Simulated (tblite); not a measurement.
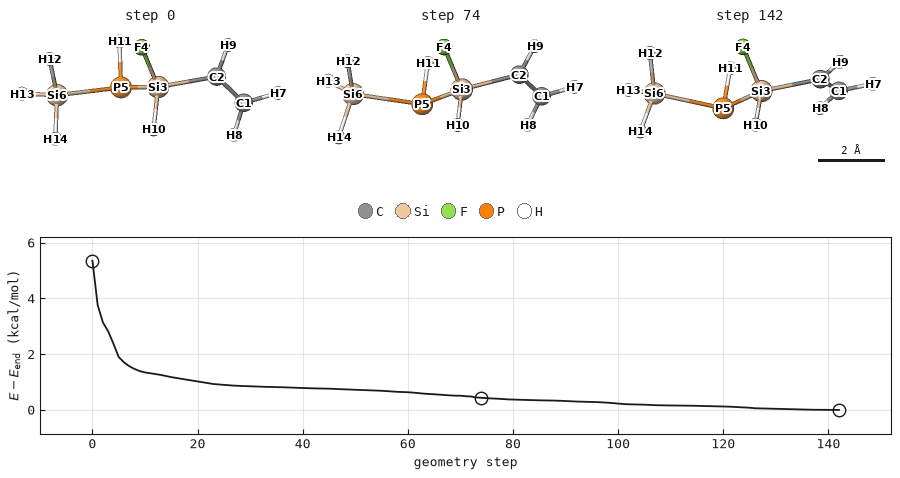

Frames of a relaxation of C2H8FPSi2, marked on the history of the run. A ball-and-stick model, seen from a free direction.

The calculation used GFN2-xTB geometry optimisation, gas phase (tblite 0.8.0). 

What happens along the run?

Answer. The energy falls by 5.36 kcal/mol in 142 geometry steps. The atom that moves furthest after the best rigid fit is H8 (1.11 Å). Largest moves by element: H 1.11 Å, P 0.70 Å, C 0.48 Å, Si 0.29 Å, F 0.09 Å. Near-neighbour distances that change, for instance: Si3–F4 1.584 → 1.625 Å, P5–Si6 2.194 → 2.233 Å, P5–H11 1.414 → 1.382 Å, C2–Si3 1.848 → 1.880 Å. Among the angles between lasting bonds that change: F4–Si3–H10 110.7° → 102.3°, Si3–P5–Si6 93.6° → 101.3°, Si3–C2–H9 112.0° → 117.0°. Among other motions, groups turn about C2–Si3 by about 50°. From step 0 to 74: H11 moves most (0.71 Å), energy −4.92 kcal/mol. From step 74 to 142: H8 moves most (0.65 Å), energy −0.44 kcal/mol.

```json
{"step": "0", "E − E(0), kcal/mol": "0.00"}
{"step": "1", "E − E(0), kcal/mol": "-1.60"}
{"step": "2", "E − E(0), kcal/mol": "-2.22"}
{"step": "3", "E − E(0), kcal/mol": "-2.54"}
{"step": "4", "E − E(0), kcal/mol": "-2.98"}
{"step": "5", "E − E(0), kcal/mol": "-3.46"}
{"step": "6", "E − E(0), kcal/mol": "-3.65"}
{"step": "7", "E − E(0), kcal/mol": "-3.79"}
{"step": "8", "E − E(0), kcal/mol": "-3.89"}
{"step": "9", "E − E(0), kcal/mol": "-3.96"}
{"step": "10", "E − E(0), kcal/mol": "-4.01"}
{"step": "17", "E − E(0), kcal/mol": "-4.24"}
{"step": "24", "E − E(0), kcal/mol": "-4.44"}
{"step": "31", "E − E(0), kcal/mol": "-4.51"}
{"step": "38", "E − E(0), kcal/mol": "-4.56"}
{"step": "45", "E − E(0), kcal/mol": "-4.59"}
{"step": "52", "E − E(0), kcal/mol": "-4.65"}
{"step": "59", "E − E(0), kcal/mol": "-4.71"}
{"step": "66", "E − E(0), kcal/mol": "-4.81"}
{"step": "73", "E − E(0), kcal/mol": "-4.91"}
{"step": "79", "E − E(0), kcal/mol": "-4.98"}
{"step": "86", "E − E(0), kcal/mol": "-5.01"}
{"step": "93", "E − E(0), kcal/mol": "-5.06"}
{"step": "100", "E − E(0), kcal/mol": "-5.13"}
{"step": "107", "E − E(0), kcal/mol": "-5.19"}
{"step": "114", "E − E(0), kcal/mol": "-5.20"}
{"step": "121", "E − E(0), kcal/mol": "-5.24"}
{"step": "128", "E − E(0), kcal/mol": "-5.31"}
{"step": "135", "E − E(0), kcal/mol": "-5.34"}
{"step": "142", "E − E(0), kcal/mol": "-5.36"}
```

Run time: the GFN2-xTB geometry optimisation behind this (14 atoms in its input) took 1.7 s (wall time) on one thread of Arm Neoverse N1, with a peak memory of 0.18 GiB. The host was shared with other jobs, which can slow a run.
